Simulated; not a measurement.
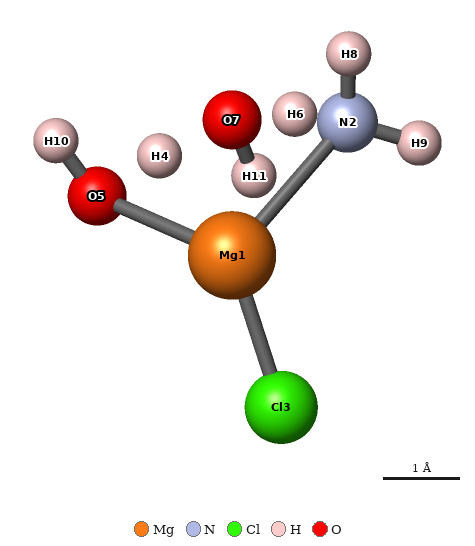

The structure as given in the input (ball-and-stick view, seen at a tilt; atoms are numbered from 1 in the order of the input). Sticks mark near contacts.

# Geometry relaxation, with input and output: MgNH6ClO2 (part 1 of 2)

System: MgNH6ClO2.
Method: RKS PBE-D4/def2-mTZVP.

The input holds or restrains some coordinates. It belongs to a series of runs on one base structure; here: pulled along the bonds that form and break, towards end B. Figures and captions count atoms from 1; the log counts them from 0 in places.

Output:
```
The last accepted step is kept in [file] (removed where the run ends without a failure and the disk answers)
Engine: dft, aarch64-unknown-linux-gnu
Functional definition: PBE
  parameter kappa = 0.804
  parameter beta = 0.06672455060314922
  exchange = pbe_x(kappa = kappa, mu = beta*pi^2/3)
  correlation = pbe_c(beta = beta)
1120 factors; their error is unknown
mean field evaluation 1: about -23619.3983 eV, gradient 1.1e2 eV
mean field evaluation 2: about -23511.5713 eV, gradient 2.2e2 eV
mean field evaluation 4: about -23637.8243 eV, gradient 2.7e1 eV
mean field evaluation 8: about -23639.1911 eV, gradient 5.0e-1 eV
mean field evaluation 16: about -23639.1504 eV, gradient 6.7e-5 eV
mean field -23639.15036149 eV, -868.7227525933 hartree, gradient 6.7e-5 eV, S^2 0.000000; 0 other end points of the search recorded, 0 dependent functions left out
the calculation of the forces begins
reference -23639.15041147 eV, -868.7227544301 hartree; 29, 29 occupied and 92, 92 virtual orbitals, 1120 factors
relax step   1: F+E_penalty+E_count = -23639.32000264 eV  Δ(F+E_penalty+E_count) = +0.000e0 eV  max|allowed force component| = 3.160e0 eV/Å  E_restraint = 47.74059524 eV  max|allowed force component, restraints' pulls added| = 3.546e1 eV/Å  Δτ_max = 0.0000 Å  (28 SCF iters, accepted)
  distance Mg 0 - O 4 = 2.4160 Å
  distance H 3 - O 6 = 1.2772 Å
  distance H 5 - N 1 = 1.3389 Å
  distance Mg 0 - N 1 = 2.4749 Å
  distance H 3 - O 4 = 1.2743 Å
  distance H 5 - O 6 = 1.2789 Å
these checks for a lower state are left out or cut short: starts, cluster_reference, orbital_swaps, neighbouring_geometries, increment
1120 factors; their error is unknown
mean field -23639.18900657 eV, -868.7241727738 hartree, gradient 1.5e-5 eV, S^2 0.000000; 0 other end points of the search recorded, 0 dependent functions left out
[... from here on the field's lines of each further geometry are left out, up to the last ...]
relax step   2: F+E_penalty+E_count = -23639.35627082 eV  Δ(F+E_penalty+E_count) = -3.627e-2 eV  max|allowed force component| = 4.048e0 eV/Å  E_restraint = 21.52892592 eV  max|allowed force component, restraints' pulls added| = 2.417e1 eV/Å  Δτ_max = 0.1949 Å  (36 SCF iters, accepted)
relax step   3: F+E_penalty+E_count = -23639.21599416 eV  Δ(F+E_penalty+E_count) = +1.403e-1 eV  max|allowed force component| = 2.896e0 eV/Å  E_restraint = 5.47023922 eV  max|allowed force component, restraints' pulls added| = 9.313e0 eV/Å  Δτ_max = 0.1913 Å  (35 SCF iters, accepted)
relax step   4: F+E_penalty+E_count = -23639.16703904 eV  Δ(F+E_penalty+E_count) = +4.896e-2 eV  max|allowed force component| = 2.100e0 eV/Å  E_restraint = 0.55596021 eV  max|allowed force component, restraints' pulls added| = 3.302e0 eV/Å  Δτ_max = 0.1926 Å  (30 SCF iters, accepted)
relax step   5: F+E_penalty+E_count = -23639.59233606 eV  Δ(F+E_penalty+E_count) = -4.253e-1 eV  max|allowed force component| = 2.035e0 eV/Å  E_restraint = 0.08485689 eV  max|allowed force component, restraints' pulls added| = 2.050e0 eV/Å  Δτ_max = 0.1946 Å  (35 SCF iters, accepted)
relax step   6: F+E_penalty+E_count = -23639.66442917 eV  Δ(F+E_penalty+E_count) = -7.209e-2 eV  max|allowed force component| = 1.748e0 eV/Å  E_restraint = 0.10451071 eV  max|allowed force component, restraints' pulls added| = 2.794e0 eV/Å  Δτ_max = 0.1949 Å  (36 SCF iters, accepted)
relax step   7: F+E_penalty+E_count = -23639.82256047 eV  Δ(F+E_penalty+E_count) = -1.581e-1 eV  max|allowed force component| = 1.441e0 eV/Å  E_restraint = 0.05998183 eV  max|allowed force component, restraints' pulls added| = 1.199e0 eV/Å  Δτ_max = 0.2000 Å  (31 SCF iters, accepted)
relax step   8: F+E_penalty+E_count = -23639.93723857 eV  Δ(F+E_penalty+E_count) = -1.147e-1 eV  max|allowed force component| = 1.253e0 eV/Å  E_restraint = 0.05903295 eV  max|allowed force component, restraints' pulls added| = 4.998e-1 eV/Å  Δτ_max = 0.1998 Å  (35 SCF iters, accepted)
relax step   9: F+E_penalty+E_count = -23640.00460898 eV  Δ(F+E_penalty+E_count) = -6.737e-2 eV  max|allowed force component| = 1.261e0 eV/Å  E_restraint = 0.05470659 eV  max|allowed force component, restraints' pulls added| = 6.545e-1 eV/Å  Δτ_max = 0.1997 Å  (36 SCF iters, accepted)
relax step  10: F+E_penalty+E_count = -23640.05837278 eV  Δ(F+E_penalty+E_count) = -5.376e-2 eV  max|allowed force component| = 1.772e0 eV/Å  E_restraint = 0.06801510 eV  max|allowed force component, restraints' pulls added| = 1.987e0 eV/Å  Δτ_max = 0.1951 Å  (30 SCF iters, accepted)
relax step  11: F+E_penalty+E_count = -23640.10801609 eV  Δ(F+E_penalty+E_count) = -4.964e-2 eV  max|allowed force component| = 1.302e0 eV/Å  E_restraint = 0.02869056 eV  max|allowed force component, restraints' pulls added| = 1.378e0 eV/Å  Δτ_max = 0.1912 Å  (30 SCF iters, accepted)
relax step  12: F+E_penalty+E_count = -23640.25837898 eV  Δ(F+E_penalty+E_count) = -1.504e-1 eV  max|allowed force component| = 1.239e0 eV/Å  E_restraint = 0.03131550 eV  max|allowed force component, restraints' pulls added| = 1.119e0 eV/Å  Δτ_max = 0.1835 Å  (31 SCF iters, accepted)
relax step  13: F+E_penalty+E_count = -23640.34875372 eV  Δ(F+E_penalty+E_count) = -9.037e-2 eV  max|allowed force component| = 1.233e0 eV/Å  E_restraint = 0.04625721 eV  max|allowed force component, restraints' pulls added| = 6.339e-1 eV/Å  Δτ_max = 0.1949 Å  (30 SCF iters, accepted)
relax step  14: F+E_penalty+E_count = -23640.38348443 eV  Δ(F+E_penalty+E_count) = -3.473e-2 eV  max|allowed force component| = 1.180e0 eV/Å  E_restraint = 0.05218875 eV  max|allowed force component, restraints' pulls added| = 6.286e-1 eV/Å  Δτ_max = 0.1174 Å  (28 SCF iters, accepted)
relax step  15: F+E_penalty+E_count = -23640.38481956 eV  Δ(F+E_penalty+E_count) = -1.335e-3 eV  max|allowed force component| = 1.134e0 eV/Å  E_restraint = 0.05176300 eV  max|allowed force component, restraints' pulls added| = 4.923e-1 eV/Å  Δτ_max = 0.1285 Å  (28 SCF iters, accepted)
relax step  16: F+E_penalty+E_count = -23640.39583892 eV  Δ(F+E_penalty+E_count) = -1.102e-2 eV  max|allowed force component| = 1.150e0 eV/Å  E_restraint = 0.04808237 eV  max|allowed force component, restraints' pulls added| = 3.971e-1 eV/Å  Δτ_max = 0.0876 Å  (29 SCF iters, accepted)
relax step  17: F+E_penalty+E_count = -23640.40060456 eV  Δ(F+E_penalty+E_count) = -4.766e-3 eV  max|allowed force component| = 1.175e0 eV/Å  E_restraint = 0.04684569 eV  max|allowed force component, restraints' pulls added| = 1.872e-1 eV/Å  Δτ_max = 0.0440 Å  (30 SCF iters, accepted)
the calculation of the forces begins
reference -23640.24906428 eV, -868.7631291760 hartree; 29, 29 occupied and 92, 92 virtual orbitals, 1120 factors
relax step  18: F+E_penalty+E_count = -23640.40192683 eV  Δ(F+E_penalty+E_count) = -1.322e-3 eV  max|allowed force component| = 1.383e0 eV/Å  E_restraint = 0.04729019 eV  max|allowed force component, restraints' pulls added| = 6.724e-2 eV/Å  Δτ_max = 0.0922 Å  (30 SCF iters, accepted)
  distance Mg 0 - O 4 = 2.0180 Å
  distance H 3 - O 6 = 0.9818 Å
  distance H 5 - N 1 = 1.0233 Å
  distance Mg 0 - N 1 = 3.4057 Å
  distance H 3 - O 4 = 2.2630 Å
  distance H 5 - O 6 = 2.2766 Å
1120 factors; their error is unknown
mean field evaluation 160: about -23640.2490 eV, gradient 6.2e-4 eV
```

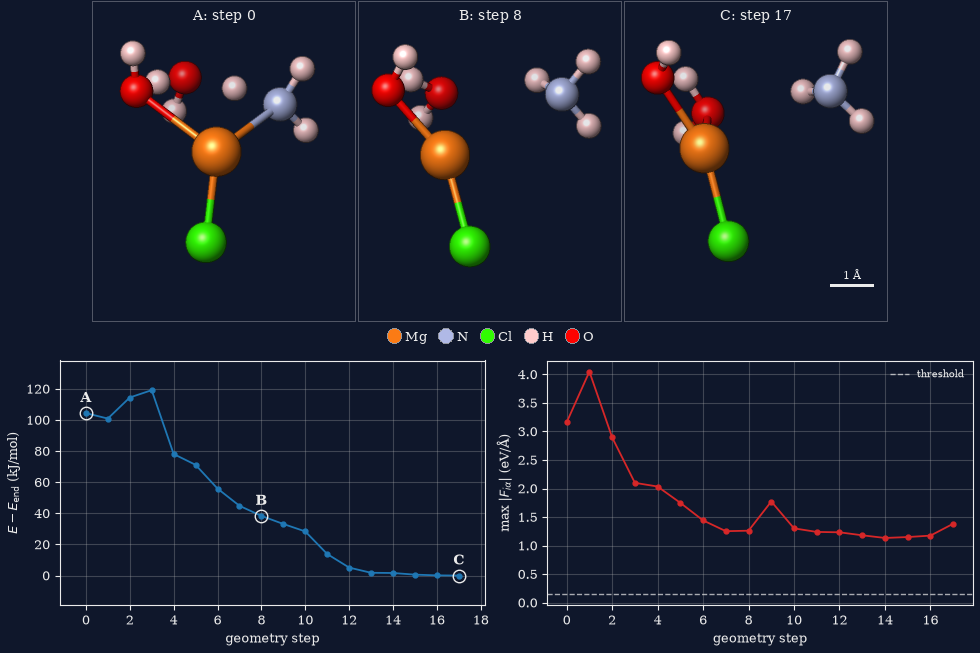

Frames of the restrained relaxation (ball-and-stick view, seen at a tilt) above the curves, on which the letters mark them (the first geometry is step 0 here and step 1 in the log).

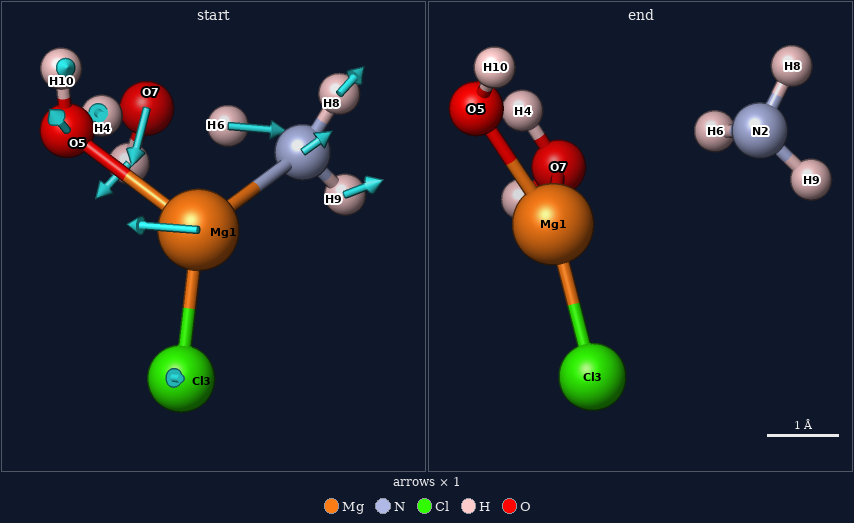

Before (left) and after (right) the restrained relaxation, at one scale (ball-and-stick view, seen at a tilt). The teal arrows give the displacements, at true length. After 17 geometry steps the energy has fallen by 104.4 kJ/mol. The largest force component goes from 3.2 to 1.4 eV/Å. The largest move after the best rigid fit is that of Mg1, 1.19 Å. By element the largest moves are Mg 1.19 Å, O 0.91 Å, H 0.86 Å, N 0.53 Å, Cl 0.45 Å. Distances before and after: Mg1–O7 3.426 → 2.139 Å, Mg1–N2 2.475 → 3.406 Å, Mg1–O5 2.416 → 2.018 Å, N2–H6 1.339 → 1.023 Å. New bonds form: H4–O7 (1.28 → 0.98 Å), Mg1–O7 (3.43 → 2.14 Å), N2–H6 (1.34 → 1.02 Å). Among the angles that change: Cl3–Mg1–O5 117.8° → 157.2°. (Atoms are counted from 1 in the order of the input.)

```
mean field -23640.24901503 eV, -868.7631273659 hartree, gradient 1.1e-5 eV, S^2 0.000000; 1 other end points of the search recorded, 0 dependent functions left out
the calculation of the forces begins
reference -23640.24906428 eV, -868.7631291760 hartree; 29, 29 occupied and 92, 92 virtual orbitals, 1120 factors
Total energy: -23640.40197609 eV, -868.7687485812 hartree
Atom 0 at    -1.308295     0.890525    -0.128822 Å, force     0.743076     0.407196     1.317372 eV/Å
Atom 1 at     0.451455    -2.008020     0.188423 Å, force    -0.292593     0.302667     0.002023 eV/Å
Atom 2 at    -2.647275     0.322201    -1.828783 Å, force    -0.003615     0.023675    -0.000134 eV/Å
Atom 3 at     1.040564     1.381236     0.064442 Å, force    -0.087924     0.239958     0.406779 eV/Å
Atom 4 at    -0.653804     1.975610     1.441688 Å, force    -0.301474    -0.833897    -1.382514 eV/Å
Atom 5 at     1.056859    -1.347499    -0.305960 Å, force     0.079183    -0.120123    -0.011387 eV/Å
Atom 6 at     0.746896     0.869558    -0.720295 Å, force    -0.150038     0.039076    -0.312239 eV/Å
Atom 7 at     1.008281    -2.457295     0.918706 Å, force    -0.000058     0.003921     0.002228 eV/Å
Atom 8 at     0.177832    -2.732804    -0.479523 Å, force     0.009029     0.001436     0.000569 eV/Å
Atom 9 at    -0.854595     1.696929     2.349909 Å, force    -0.032913    -0.046990    -0.011896 eV/Å
Atom 10 at     0.982082     1.409358    -1.499885 Å, force     0.037326    -0.016918    -0.010800 eV/Å
Dipole moment:     1.047555    -0.249301     0.130866 e Å
```

Trajectory as extended XYZ (Å, eV, eV/Å), 18 frames, from step=1 to step=18:
```
11
Properties=species:S:1:pos:R:3:forces:R:3 step=1 energy=-23639.32000
Mg   -1.7958   -0.1355    0.2044    3.1597   0.2557   0.8592
N     0.2007   -1.5841    0.0032   -0.8009   2.5705   0.2431
Cl   -2.9957    0.0858   -1.5461   -0.8536   0.0681  -0.7927
H     0.5769    1.2786    0.3223   -0.1619   0.0183  -0.0262
O    -0.4564    1.7514    0.8990   -0.4189  -1.6793  -1.7315
H     0.9802   -0.5098   -0.1729   -0.6080  -0.7759  -0.0694
O     1.5007    0.6517   -0.2980   -0.5504   0.0517   1.2923
H     0.5441   -2.0962    0.8036    0.1603  -0.3907   0.3887
H     0.2468   -2.1861   -0.8076   -0.0747  -0.3605  -0.3741
H    -0.1776    1.8414    1.8085    0.1935   0.0370   0.9903
H     1.3761    0.9026   -1.2165   -0.0450   0.2051  -0.7797
11
Properties=species:S:1:pos:R:3:forces:R:3 step=2 energy=-23639.35627
Mg   -1.8912    0.0285    0.2492    3.0597   1.0551   1.3306
N     0.3349   -1.6382   -0.0119   -1.1530   4.0479  -0.1695
Cl   -3.0087    0.0893   -1.5573   -0.8450  -0.1044  -0.9466
H     0.6972    1.2249    0.2463    0.8007  -0.1869  -0.9968
O    -0.6072    1.7455    0.9424   -0.5644  -1.6128  -0.7385
H     0.9181   -0.6587   -0.1552   -0.4940  -1.9574   0.2014
O     1.5546    0.7779   -0.2970   -1.0153   0.2381   1.6548
H     0.5578   -2.1187    0.8192    0.6168  -0.9371   1.0806
H     0.2532   -2.2074   -0.8210    0.1423  -0.7945  -0.8496
H    -0.1845    1.8434    1.8156   -0.3420  -0.1750   0.1524
H     1.3759    0.9134   -1.2303   -0.2058   0.4270  -0.7187
11
Properties=species:S:1:pos:R:3:forces:R:3 step=3 energy=-23639.21599
Mg   -1.9749    0.1740    0.3015    2.5584   1.4460   1.2790
N     0.4303   -1.6951   -0.0304   -2.8546  -0.0953   0.6398
Cl   -3.0183    0.0843   -1.5696   -0.6271  -0.2263  -0.7394
H     0.8597    1.2021    0.1615   -2.8961   1.3854   1.3927
O    -0.7871    1.7564    1.0067   -0.1581  -1.3819   0.1485
H     0.8683   -0.8399   -0.1433    1.8485   2.2229  -0.3607
O     1.6228    0.9252   -0.2942    2.6794  -1.2845  -1.7644
H     0.5677   -2.1379    0.8384    0.4513  -0.9496   0.9291
H     0.2554   -2.2261   -0.8398   -0.0054  -1.0245  -0.9891
H    -0.1942    1.8364    1.8085   -1.0461  -0.3747  -0.7443
H     1.3703    0.9204   -1.2395    0.0500   0.2827   0.2090
11
Properties=species:S:1:pos:R:3:forces:R:3 step=4 energy=-23639.16704
Mg   -2.0676    0.3018    0.3497    2.0226   1.3206   0.8103
N     0.4612   -1.7892   -0.0338   -1.9839   0.3986   0.5129
Cl   -3.0404    0.0725   -1.5876   -0.3635  -0.2211  -0.3118
H     0.9563    1.2332    0.1388   -2.0995   0.8452   1.2702
O    -0.9270    1.7953    1.0840    0.1889  -1.2817   0.1334
H     0.8934   -0.9208   -0.1507    1.4008   1.5961  -0.2789
O     1.7444    1.0650   -0.3467    1.3823  -0.9283  -1.7998
H     0.5743   -2.2028    0.8616    0.2763  -0.8502   0.4622
H     0.2474   -2.2953   -0.8589   -0.0257  -0.8776  -0.5214
H    -0.2279    1.8160    1.8016   -1.2127  -0.2950  -0.7216
H     1.3859    0.9242   -1.2581    0.4143   0.2933   0.4445
11
Properties=species:S:1:pos:R:3:forces:R:3 step=5 energy=-23639.59234
Mg   -2.1043    0.4604    0.3094    1.8021   1.0211   0.5803
N     0.3782   -1.8394    0.0086   -0.4122   2.0346   0.6161
Cl   -3.1249    0.0376   -1.6069   -0.1670  -0.1040   0.0319
H     0.9897    1.3496    0.0815   -0.3150   0.2956   0.3500
O    -0.9343    1.8730    1.1234    0.0852  -1.3134   0.2501
H     1.0394   -1.0482   -0.1328   -0.2238  -0.5310  -0.0396
O     1.7896    1.0619   -0.4072   -0.4622  -0.3397  -0.8095
H     0.6360   -2.3397    0.8561    0.0795  -0.4668  -0.3643
H     0.2512   -2.3720   -0.8368    0.2004  -0.5878  -0.1002
H    -0.3521    1.7774    1.9361   -1.0449  -0.0945  -1.0297
H     1.4317    1.0392   -1.3314    0.4580   0.0860   0.5149
11
Properties=species:S:1:pos:R:3:forces:R:3 step=6 energy=-23639.66443
Mg   -2.0588    0.5351    0.2402    1.6912   0.8639   0.6200
N     0.3604   -1.8562    0.0464    0.1594   1.4299   0.4442
Cl   -3.1909    0.0115   -1.6008   -0.0677  -0.0424   0.1248
H     1.0319    1.5287    0.0172    0.7577  -0.7810   0.0088
O    -0.9014    1.9058    1.1415    0.0264  -1.3744   0.7987
H     1.1394   -1.1802   -0.1207   -0.6160  -0.2813  -0.0289
O     1.7610    0.9822   -0.4364   -1.7485   1.1564  -1.0660
H     0.6501   -2.4267    0.8458   -0.1335  -0.2929  -0.3358
H     0.2133   -2.4007   -0.7977    0.1277  -0.3964  -0.0082
H    -0.4806    1.7410    2.0553   -0.9364   0.1323  -1.7448
H     1.4756    1.1594   -1.3910    0.7396  -0.4140   1.1871
```

The PBE-D4/def2-mTZVP relaxation behind this (11 atoms in its input) took 44 s on 4 threads of Arm Neoverse N1, with a peak memory of 0.17 GiB. Command: `dft run input.yaml --threads 4 --pin off --max-ram 5120MiB --backend cpu --events-out ev --progress --plain --runs-dir out`. The host was shared, so the time is rough. The program was a development build.
